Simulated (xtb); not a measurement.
# A xtb job on C2H4FGa (SMILES F[CH]1[CH2][GaH]1)

Wanted: vibrations with a bias potential of C2H4FGa.

Program for the calculation: xtb 6.7.1.

3 further runs of the same task are left out: 1 that didn't finish, 2 set aside as unsound or not needed.

## (1) The structure to begin with

C2H4FGa: 8 atoms, total charge 0, spin state singlet. As SMILES, `F[CH]1[CH2][GaH]1`. All atoms were displaced at random from a relaxed shape. At this shape a bond of the SMILES string is far longer than usual.

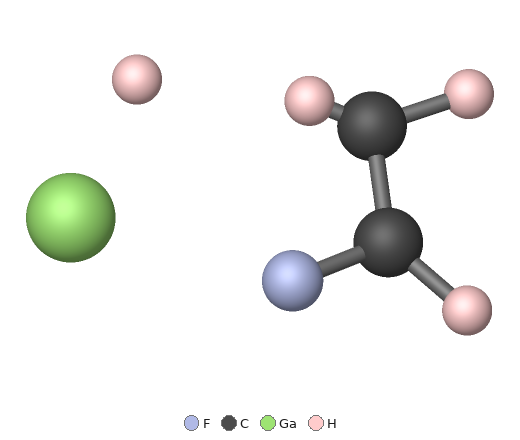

The structure, seen from a chosen angle (fluorine light blue, carbon dark grey, gallium green, hydrogen pink).

## (2) The job

File .CHRG:

```
0
```

File .UHF:

```
0
```

File input.inp:

```
$thermo
   sthr=25
$end
```

File mol.xyz:

```xyz
9

F     -0.49624     0.31772    -1.22069
C      0.20266     1.07778    -0.27127
C      0.47766     0.27602     0.96408
Ga    -1.80742    -2.14569    -1.42578
H      0.62223     2.13005    -0.86673
H      0.14388    -0.46862     0.97576
H      1.33326     0.95741     1.59590
H     -0.93860    -2.25153     0.46158
```

Launch:

```
$ xtb mol.xyz --alpb water bar1M --bhess --norestart --dipole --gff --input input.inp | tee out.txt
```

Output:

```text
* xtb version 6.7.1
########################################################################
[ERROR] Program stopped due to fatal error
-2- reading geometry input 'mol.xyz' failed
-1- Error: Atom number missmatch in xyz file
 --> mol.xyz:1:1
  |
1 | 9
  | ^ found 8 atoms in input
  |
########################################################################
```

Standard error:

```text
ERROR STOP
Error termination. Backtrace:
abnormal termination of xtb
```

Run time: 0.017 s. Hardware: 1 thread of Arm Neoverse V1, shared host.

## (3) Reading the log

The program refused the input.

The telling line is `1- Error: Atom number missmatch in xyz file`. The fault: an atom count or index doesn't match the structure.
